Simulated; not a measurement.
## I(V) of Mg(0001) / 4.0 Å vacuum / Zr(0001)

Do two unlike metals across vacuum rectify? Test case: Mg(0001) / 4.0 Å vacuum / Zr(0001).

Program: an electronic-structure code. Level of theory: plane-wave DFT, PBE, PAW files; density and current solved under bias between two reservoirs (Landauer), atoms on ideal sites; PAW set soft_1. Results are calculated unless marked as measured.

## 1. The structure

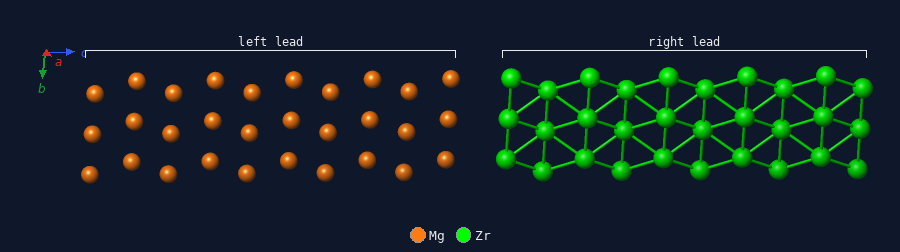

The cell as given, from the side, with the c axis across the page (magnesium orange, zirconium green). 1×3×1 cells are drawn.

The cell holds 20 atoms: 10 Mg and 10 Zr. Cell: a = 3.209 Å, b = 3.209 Å, c = 64.937 Å, α = 90.0°, β = 90.0°, γ = 120.0°. It derives from Mg and Zr. Regions: left lead, 10 atoms (10 Mg); right lead, 10 atoms (10 Zr). Vacuum lies along c.

## 2. Current against voltage

The density is solved on a 7×7 mesh with one point along the slab's normal, since vacuum closes the cell; the transmission takes a finer 16×16 mesh, because tunnelling weighs small parts of the zone. The current is taken at 300 K, and the energy step of 0.036 eV resolves that Fermi function; the density is filled with the wider smearing of 0.1 eV, which the coarser mesh needs. The outer part of each lead acts as a reservoir. Both signs of the bias are run because the two electrodes differ.

File input.yaml:

```yaml
crystal:
  lattice:
    - [3.20927, 0.0, 0.0]
    - [-1.604635, 2.7793093476, 0.0]
    - [0.0, 0.0, 64.9372344885]
  atoms:
    - { symbol: Mg, position: [0.3333333333, 0.6666666667, 0.1077963984] }
    - { symbol: Mg, position: [0.6666666667, 0.3333333333, 0.147914599] }
    - { symbol: Mg, position: [0.3333333333, 0.6666666667, 0.1880327996] }
    - { symbol: Mg, position: [0.6666666667, 0.3333333333, 0.2281510002] }
    - { symbol: Mg, position: [0.3333333333, 0.6666666667, 0.2682692008] }
    - { symbol: Mg, position: [0.6666666667, 0.3333333333, 0.3083874014] }
    - { symbol: Mg, position: [0.3333333333, 0.6666666667, 0.348505602] }
    - { symbol: Mg, position: [0.6666666667, 0.3333333333, 0.3886238026] }
    - { symbol: Mg, position: [0.3333333333, 0.6666666667, 0.4287420032] }
    - { symbol: Mg, position: [0.6666666667, 0.3333333333, 0.4688602039] }
    - { symbol: Zr, position: [0.6666666667, 0.3333333333, 0.5304581458] }
    - { symbol: Zr, position: [0.3333333333, 0.6666666667, 0.5706520853] }
    - { symbol: Zr, position: [0.6666666667, 0.3333333333, 0.6108460249] }
    - { symbol: Zr, position: [0.3333333333, 0.6666666667, 0.6510399644] }
    - { symbol: Zr, position: [0.6666666667, 0.3333333333, 0.6912339039] }
    - { symbol: Zr, position: [0.3333333333, 0.6666666667, 0.7314278435] }
    - { symbol: Zr, position: [0.6666666667, 0.3333333333, 0.771621783] }
    - { symbol: Zr, position: [0.3333333333, 0.6666666667, 0.8118157225] }
    - { symbol: Zr, position: [0.6666666667, 0.3333333333, 0.8520096621] }
    - { symbol: Zr, position: [0.3333333333, 0.6666666667, 0.8922036016] }
kpoints:
  mp_grid: { grid: [7, 7, 1] }
hamiltonian:
  xc: pbe
  pseudopotentials: { kind: paw, paw: { folder: soft_1 } }
scf:
  occupations: { method: fermi_dirac, width: 0.1 }
  max_iter: 80
output:
  current_voltage:
    leads: [[4, 6], [14, 16]]
    bias: [0.3, -0.3, 0.6, -0.6]
    kmesh: [16, 16]
    de: 0.036
    electrode_ends: [9, 10]
  write_potential: true
  write_density: true
  volumetric_format: npy
  elf: true
```

Run with:

```bash
dft run input.yaml --threads 4 --pin off --max-ram 15360MiB --backend cpu --events-out ev --progress --plain --runs-dir out
```

Numbers of over 12 decimals in the logs are rounded to 6 here.

The program printed:

```text
Engine: dft, aarch64-unknown-linux-gnu
Pseudopotentials: kind: paw
Pseudopotential: Mg, paw, valence charge 10, recommended cutoff 420 eV (normal), soft_1/Mg.paw
Pseudopotential: Zr, paw, valence charge 12, recommended cutoff 420 eV (normal), soft_1/Zr.paw
Functional definition: PBE
  parameter kappa = 0.804
  parameter beta = 0.066725
  exchange = pbe_x(kappa = kappa, mu = beta*pi^2/3)
  correlation = pbe_c(beta = beta)
Crystal: 20 atoms, lattice volume = 579.211 Å³
Basis set: ecut = 420 eV, 11497 PW (Γ)
Bands: 132, of which v1, the nominal top of the filled ones, is band 110 counted from 1 (109 counted from 0)
Symmetry: 6 space group operations
Space group: P3m1 (ITA 156), of the structure as read, at distance tolerance 8.3e-5 Å
k-points: 8 of 49 (time reversal used)
Non-local potential: Mg, projectors of the file, l = 0: 3, l = 1: 2, l = 2: 1
Non-local potential: Zr, projectors of the file, l = 0: 3, l = 1: 2, l = 2: 2, l = 3: 1
PAW form: soft (Blöchl's): semilocal exchange-correlation on the pseudo side does not see the compensation charge
PAW one-centre angular grid: Mg, 110 points (default); XC on 64 Gauss nodes
PAW one-centre angular grid: Zr, 590 points (default); XC on 64 Gauss nodes
Initial density: superposition of atomic densities (neutral atoms: chi_scale 0, normalization atom)
Initial wavefunctions: pseudopotential atomic-orbital guess
Functional: x = pbe(κ = 0.804, μ = 0.219515), c = pbe(β = 0.066725)
SCF iter   1: F=—  HF=-61091.571338 eV  |F-HF|=—  |Δ(HF+E_count)|=         —  Δρ=4.41e-2  dr2=7.69e3  ethr=3.10e-3  ⟨swp⟩=9.5  Hψ=4746  notcnv=0
preconditioner: auto → LDOS  [metal: Δε(μ)=0.018 eV  Ē_g=3.261 eV  σ=0.100 eV  W_gap=0.04  n_scr=112 (ndim 8)  ℏωp=12.0 eV  f_vac=0.156  D(μ)=18.44/eV (n_scr^D=150)  β→1.0]
SCF iter   2: F=—  HF=-61076.857813 eV  |F-HF|=—  |Δ(HF+E_count)|=    1.47e1  Δρ=1.78e-2  dr2=3.12e2  ethr=3.10e-3  ⟨swp⟩=11.8  Hψ=4534  notcnv=0  defer=12
SCF iter   3: F=—  HF=-61074.906144 eV  |F-HF|=—  |Δ(HF+E_count)|=    1.95e0  Δρ=5.61e-3  dr2=8.81e0  ethr=3.10e-3  ⟨swp⟩=5.8  Hψ=2034  notcnv=0
SCF iter   4: F=—  HF=-61074.799139 eV  |F-HF|=—  |Δ(HF+E_count)|=   1.07e-1  Δρ=2.12e-3  dr2=3.45e-1  ethr=3.10e-3  ⟨swp⟩=2.1  Hψ=1217  notcnv=0
SCF iter   5: F=—  HF=-61074.797920 eV  |F-HF|=—  |Δ(HF+E_count)|=   1.22e-3  Δρ=7.49e-4  dr2=1.40e-2  ethr=1.57e-4  ⟨swp⟩=5.4  Hψ=1836  notcnv=0  defer=1
SCF iter   6: F=—  HF=-61074.797599 eV  |F-HF|=—  |Δ(HF+E_count)|=   3.21e-4  Δρ=1.93e-4  dr2=1.51e-3  ethr=6.35e-6  ⟨swp⟩=3.2  Hψ=1658  notcnv=0  defer=1
SCF iter   7: F=—  HF=-61074.797649 eV  |F-HF|=—  |Δ(HF+E_count)|=   4.98e-5  Δρ=8.71e-5  dr2=1.80e-4  ethr=6.85e-7  ⟨swp⟩=2.8  Hψ=1567  notcnv=0
SCF iter   8: F=—  HF=-61074.797638 eV  |F-HF|=—  |Δ(HF+E_count)|=   1.12e-5  Δρ=3.05e-5  dr2=3.71e-5  ethr=8.17e-8  ⟨swp⟩=2.8  Hψ=1594  notcnv=0
SCF iter   9: F=—  HF=-61074.797355 eV  |F-HF|=—  |Δ(HF+E_count)|=   2.83e-4  Δρ=1.64e-5  dr2=1.00e-5  ethr=1.69e-8  ⟨swp⟩=2.2  Hψ=1487  notcnv=0
SCF iter  10: F=—  HF=-61074.797355 eV  |F-HF|=—  |Δ(HF+E_count)|=   1.60e-7  Δρ=5.56e-6  dr2=1.23e-6  ethr=4.56e-9  ⟨swp⟩=2.2  Hψ=1402  notcnv=0
SCF iter  11: F=-61074.797356 eV  HF=-61074.797356 eV  |F-HF|=4.59e-8  |Δ(HF+E_count)|=   4.86e-8  Δρ=1.68e-6  dr2=7.89e-8  ethr=4.55e-11  ⟨swp⟩=21.8  Hψ=5278  notcnv=0
SCF 1 converged in 11 iterations: F = -61074.797356 eV  dr2 = 7.89e-8
  greatest PAW one-centre occupation: 1.000 electrons in one spin orbital (limit 2), on the Mg atom at site 1 (counted from 0), in its partial waves of l = 0
bias +0 V, iteration  1: dr2 1.73e-1 eV, mean Fermi level 7.1202 eV
bias +0 V, iteration  2: dr2 7.69e-4 eV, mean Fermi level 7.1247 eV
bias +0 V, iteration  3: dr2 1.46e-4 eV, mean Fermi level 7.1256 eV
bias +0 V, iteration  4: dr2 5.01e-6 eV, mean Fermi level 7.1257 eV
bias +0 V, iteration  5: dr2 6.18e-7 eV, mean Fermi level 7.1258 eV
bias +0 V, iteration  6: dr2 5.35e-8 eV, mean Fermi level 7.1258 eV
bias +0.3 V, iteration  1: dr2 5.29e1 eV, mean Fermi level 7.1628 eV
bias +0.3 V, iteration  2: dr2 3.82e0 eV, mean Fermi level 7.1327 eV
bias +0.3 V, iteration  3: dr2 2.96e-2 eV, mean Fermi level 7.1192 eV
bias +0.3 V, iteration  4: dr2 2.30e-4 eV, mean Fermi level 7.1178 eV
bias +0.3 V, iteration  5: dr2 2.76e-5 eV, mean Fermi level 7.1176 eV
bias +0.3 V, iteration  6: dr2 1.77e-5 eV, mean Fermi level 7.1177 eV
bias +0.3 V, iteration  7: dr2 5.62e-7 eV, mean Fermi level 7.1176 eV
bias +0.3 V, iteration  8: dr2 3.51e-8 eV, mean Fermi level 7.1176 eV
bias -0.3 V, iteration  1: dr2 2.44e-1 eV, mean Fermi level 7.1287 eV
bias -0.3 V, iteration  2: dr2 1.74e-3 eV, mean Fermi level 7.1329 eV
bias -0.3 V, iteration  3: dr2 8.20e-5 eV, mean Fermi level 7.1330 eV
bias -0.3 V, iteration  4: dr2 4.00e-5 eV, mean Fermi level 7.1329 eV
bias -0.3 V, iteration  5: dr2 2.87e-6 eV, mean Fermi level 7.1330 eV
bias -0.3 V, iteration  6: dr2 2.26e-7 eV, mean Fermi level 7.1331 eV
bias -0.3 V, iteration  7: dr2 6.02e-9 eV, mean Fermi level 7.1331 eV
bias +0.6 V, iteration  1: dr2 5.12e-1 eV, mean Fermi level 7.1040 eV
bias +0.6 V, iteration  2: dr2 1.20e-1 eV, mean Fermi level 7.1071 eV
bias +0.6 V, iteration  3: dr2 1.27e-2 eV, mean Fermi level 7.1099 eV
bias +0.6 V, iteration  4: dr2 4.53e-4 eV, mean Fermi level 7.1102 eV
bias +0.6 V, iteration  5: dr2 5.41e-4 eV, mean Fermi level 7.1095 eV
bias +0.6 V, iteration  6: dr2 3.28e-5 eV, mean Fermi level 7.1098 eV
bias +0.6 V, iteration  7: dr2 3.70e-6 eV, mean Fermi level 7.1099 eV
bias +0.6 V, iteration  8: dr2 2.93e-7 eV, mean Fermi level 7.1099 eV
bias +0.6 V, iteration  9: dr2 1.46e-8 eV, mean Fermi level 7.1099 eV
bias -0.6 V, iteration  1: dr2 1.89e0 eV, mean Fermi level 7.1225 eV
bias -0.6 V, iteration  2: dr2 5.58e-2 eV, mean Fermi level 7.1333 eV
bias -0.6 V, iteration  3: dr2 9.73e-3 eV, mean Fermi level 7.1341 eV
bias -0.6 V, iteration  4: dr2 1.23e-3 eV, mean Fermi level 7.1345 eV
bias -0.6 V, iteration  5: dr2 2.27e-4 eV, mean Fermi level 7.1345 eV
bias -0.6 V, iteration  6: dr2 2.34e-5 eV, mean Fermi level 7.1345 eV
bias -0.6 V, iteration  7: dr2 1.98e-6 eV, mean Fermi level 7.1345 eV
bias -0.6 V, iteration  8: dr2 1.79e-7 eV, mean Fermi level 7.1345 eV
bias -0.6 V, iteration  9: dr2 2.63e-8 eV, mean Fermi level 7.1345 eV
transmission: 117 of 1170 steps passed
transmission: 234 of 1170 steps passed
[...]
transmission: 1200 of 1200 steps passed
WARN: The output density's exchange-correlation potential varies sharply where the density is thin. Do not read a vacuum level from v_tot or v_xc, or from such a field of the output density. On a cell that repeats whose density bears no net charge and no dipole along the vacuum's axis use v_es (v_loc + v_h of the components); under efield.dipole_correction with no amplitude use v_es + v_field, which holds any externa [...]
SCF converged after 11 iterations
Free energy (F): -61074.797356 eV
Harris-Foulkes:  -61074.797356 eV  (|F-HF|=4.59e-8)
Internal energy: -61074.201202 eV  (E = F + TS)
E sigma→0 (E₀):  -61074.499279 eV
Entropy (-TS):   -0.596154 eV (-29.808 meV/atom)
Fermi energy:    7.122485 eV
--- Per-component energies (eV) ---
  E_band       = -5229.263216
  E_kinetic    = 3840.963178
  E_local      = -185055.746790  (includes V_loc(G=0)·N_el)
  E_nonlocal   = 2707.414320
  E_hartree    = 88409.046610
  E_xc         = -1799.713038
  E_vxc        = -2153.780482  (∫ρ·V_xc dr)
  E_paw        = -32653.402452  (= ΣΔE_a)
  E_vpaw       = -1386.258271  (= ΣTr[D̂ρ^β])
  E_aug_tail   = -0.001730  (compensation charges beyond the density's cutoff)
  E_ewald      = 63477.238699
  E_smearing   = -0.596154  (= −TS)
  E_closure    = -0.000000  (closes the sum)
  Σ components = -61074.797356   (vs F -61074.797356, Δ=0.00e0)
--- Band table (eV; the first three rows and the last of 8) ---
  k-point 0: bands = [... 106 lower, 7.3796, 7.5542, 7.6187, 7.7830, 7.8386, 7.9009, 7.9009, 7.9079, ... 18 higher]
  k-point 1: bands = [... 106 lower, 7.0689, 7.1672, 7.1885, 7.2217, 7.2888, 7.3618, 7.4522, 7.5640, ... 18 higher]
  k-point 2: bands = [... 106 lower, 6.6423, 6.6718, 6.6958, 6.9663, 7.0825, 7.3373, 7.4015, 7.4828, ... 18 higher]
  k-point 7: bands = [... 106 lower, 6.9451, 6.9645, 7.0503, 7.1475, 7.2223, 7.2480, 7.2884, 7.3366, ... 18 higher]
--- Current–voltage curve ---
  leads      : [4, 6] from 7.00 to 30.45 and [14, 16] from 34.45 to 57.94 Å, reservoirs outside 21.92 and 42.99
  electrodes : end at 30.45 and 34.45 Å
  density    : 200 bands, filled at a thermal energy of 1.000e-1 eV; current at 300 K
  bias (V)   current (A)   every other point   every other energy   edges, levels   drop (V)   electrons moved   misfit (meV)   iterations
        +0      0.0000e0            0.0000e0             0.0000e0        0.0000e0     +0.000            0.00e0           42.7   6
      +0.3     4.4659e-6           4.3275e-6            4.4754e-6       2.2196e-8     +0.187          -4.80e-4           92.4   8
      -0.3    -3.1306e-6          -2.6088e-6           -3.1292e-6       2.6174e-7     -0.202           6.91e-4           42.7   7
      +0.6     1.0229e-5           1.0429e-5            1.0220e-5       3.0554e-8     +0.382          -1.11e-4          130.4   9
      -0.6    -8.2537e-6          -9.0184e-6           -8.2763e-6       2.0904e-7     -0.405           7.96e-4           67.6   9
  At 0 V the conductance is 1.2994e-5 S, 1.4568e14 S/m².
  At 0.6 V, more electrons lie in bound states, which couple to no lead and are filled by their side, than have moved since 0 V: before a thin film that holds them the field can be low. See output.current_voltage.electrode_ends.
```

Run time: 10 min. Hardware: 4 threads of Arm Neoverse V2, shared host; peak memory 2.8 GiB.

Reading the cycles: dr2 is the Hartree energy of the density residual (eV), the measure of convergence; HF is the Harris–Foulkes estimate of the energy, which meets the free energy F at convergence.

This step gave:

```
free energy                               : -61074.7974 eV
energy at zero smearing                   : -61074.4993 eV
Fermi energy                              : 7.122 eV
conductance at 0 V                        : 1.46e14 S/m²
conductance at 0 V per cell               : 0.1677 G₀
current at 0.3 V                          : 4.47e-6 A
voltage drop at 0.3 V                     : 0.1867 V
current at -0.3 V                         : -3.13e-6 A
voltage drop at -0.3 V                    : -0.2017 V
current at 0.6 V                          : 1.02e-5 A
voltage drop at 0.6 V                     : 0.3818 V
current at -0.6 V                         : -8.25e-6 A
voltage drop at -0.6 V                    : -0.4051 V
cell area                                 : 8.920 Å²
I/V at the lowest positive bias, per cell : 0.1921 G₀
```

Cell area 8.920 Å². Current through one cell, I against bias:

| bias (V) | current through one cell, I (μA) |
| --- | --- |
| -0.600 | -8.25 |
| -0.300 | -3.13 |
| 0.000 | 0 |
| 0.300 | 4.47 |
| 0.600 | 10.2 |

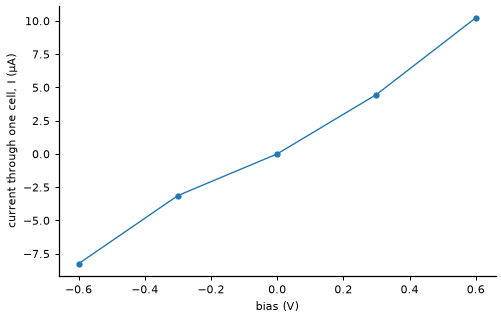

Current through one cell, I, plotted against bias.

Curves for up to five of the biases; the window between the two Fermi levels is ±V/2. The transmission per spin, zone mean by energy, zero at the mean Fermi level; read off at these points:

| energy (eV) | 0 V | 0.3 V | -0.3 V | 0.6 V | -0.6 V |
| --- | --- | --- | --- | --- | --- |
| -0.576 | - | - | - | 0.113 | 0.303 |
| -0.432 | - | 0.0531 | 0.304 | 0.0475 | 0.328 |
| -0.288 | 0.141 | 0.0716 | 0.191 | 0.0901 | 0.243 |
| -0.144 | 0.133 | 0.132 | 0.0838 | 0.145 | 0.192 |
| -0.036 | 0.170 | 0.181 | 0.133 | 0.163 | 0.130 |
| 0.000 | 0.143 | 0.169 | 0.143 | 0.218 | 0.125 |
| 0.072 | 0.195 | 0.239 | 0.132 | 0.297 | 0.131 |
| 0.144 | 0.204 | 0.307 | 0.146 | 0.341 | 0.161 |
| 0.288 | 0.331 | 0.340 | 0.284 | 0.351 | 0.177 |
| 0.432 | - | 0.382 | 0.369 | 0.352 | 0.331 |
| 0.576 | - | - | - | 0.364 | 0.402 |

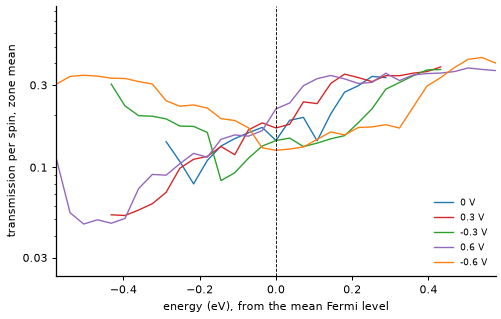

Transmission per spin, zone mean against energy.

Table of open channels of the leads at 0 V, zone mean by energy, zero at the Fermi level:

| energy (eV) | channels left | channels right |
| --- | --- | --- |
| -0.288 | 0.848 | 0.457 |
| -0.252 | 0.824 | 0.504 |
| -0.216 | 0.871 | 0.410 |
| -0.180 | 0.895 | 0.480 |
| -0.144 | 0.941 | 0.527 |
| -0.108 | 0.941 | 0.609 |
| -0.072 | 0.941 | 0.656 |
| -0.036 | 0.941 | 0.688 |
| 0.000 | 0.918 | 0.664 |
| 0.036 | 1.06 | 0.805 |
| 0.072 | 1.06 | 0.898 |
| 0.108 | 0.965 | 0.805 |
| 0.144 | 0.941 | 1.04 |
| 0.180 | 1.08 | 1.23 |
| 0.216 | 1.01 | 1.20 |
| 0.252 | 1.01 | 1.32 |
| 0.288 | 0.965 | 1.39 |

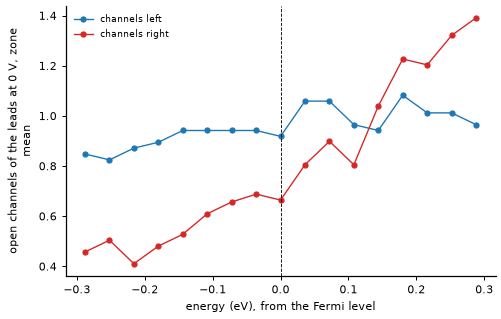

Open channels of the leads at 0 V, zone mean, plotted against energy.

Hartree potential energy less that at 0 V, planar mean against z:

| z (Å) | 0.3 V (eV) | -0.3 V (eV) | 0.6 V (eV) | -0.6 V (eV) |
| --- | --- | --- | --- | --- |
| 0 | -0.0225 | 0.0139 | -0.0461 | 0.0244 |
| 10 | 0.136 | -0.142 | 0.271 | -0.291 |
| 20 | 0.0989 | -0.100 | 0.209 | -0.215 |
| 30 | 0.0886 | -0.0907 | 0.188 | -0.158 |
| 40 | -0.0681 | 0.0850 | -0.136 | 0.173 |
| 50 | -0.147 | 0.149 | -0.292 | 0.294 |
| 60 | -0.159 | 0.156 | -0.317 | 0.307 |

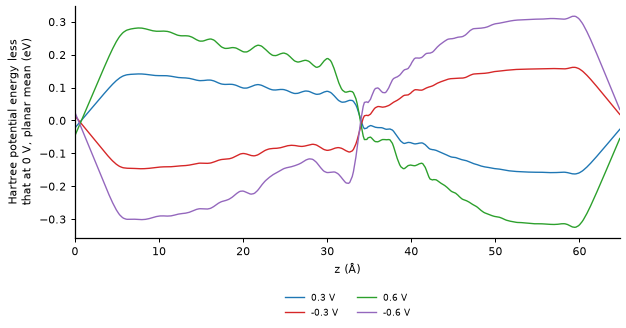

Hartree potential energy less that at 0 V, planar mean against z.

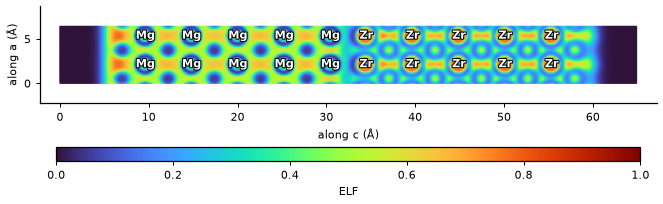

ELF in the ca plane at fractional y = 0.333, with atoms of Mg and Zr within 0.2 Å of it. It is the smooth field of the valence electrons, not physical close to the nuclei.

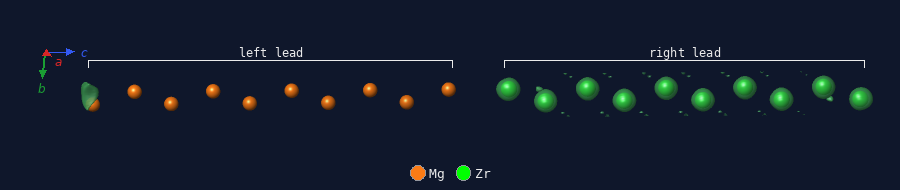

Surface of ELF = 0.72.

(Part 1 of 2 ends here.)

[Logs are printed without paths, hosts, clocks, repeated set-up lines and the standing remarks that a program may print on its own settings, such as how far it seeks lower states.]

[Hosts, paths, dates, database ids (printed as entryN), source tags and the programs' standing remarks are cut or masked in the printed files.]
